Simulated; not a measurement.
# Stretching a chain: linear Pb chain

Runs of a linear Pb chain, by PBEsol; each point is a run of its own. Spin–orbit coupling is left out, which changes the bands of Pb strongly.

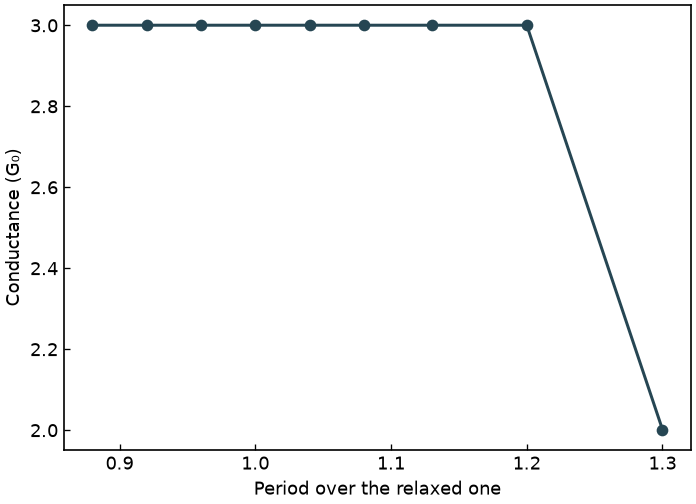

At the relaxed period the conductance is 3.00 G₀; squeezed to 0.88 of it the chain has 3.00 and drawn out to 1.30 it has 2.00. The sizes of the chain's magnetic moments add up to 0.0 μB a cell at 0.88 and 1.3 at 1.3. They change most between 1.2 and 1.3, from 0.0 to 1.3 μB, where the conductance goes from 3.00 to 2.00 G₀; runs started from other moments may change elsewhere. The atoms stay evenly spaced along the axis here, where a real chain might bend, pair up or break. The values count the open channels of a perfect chain, without contacts.

```
Period over the relaxed one  Conductance (G₀)
                       0.88              3.00
                       0.92              3.00
                       0.96              3.00
                          1              3.00
                       1.04              3.00
                       1.08              3.00
                       1.13              3.00
                        1.2              3.00
                        1.3              2.00
```

Values given without a source come from calculations.

Measured cost of this study's runs, whether or not they are used above (SCF and transmission, PBEsol, spin-polarised, Pb, 1 atom, cutoff 420 eV), all on 4 threads of Arm Neoverse V1, shared host:

| k-mesh | wall time |
| --- | --- |
| 1×1×33 | 31 s |
| 1×1×31 | 27 s |
| 1×1×30 | 25 s |
| 1×1×29 | 21 s |
| 1×1×28 | 18 s |
| 1×1×27 | 19 s |
| 1×1×25 | 19 s |
| 1×1×24 | 25 s |
| 1×1×22 | 24 s |
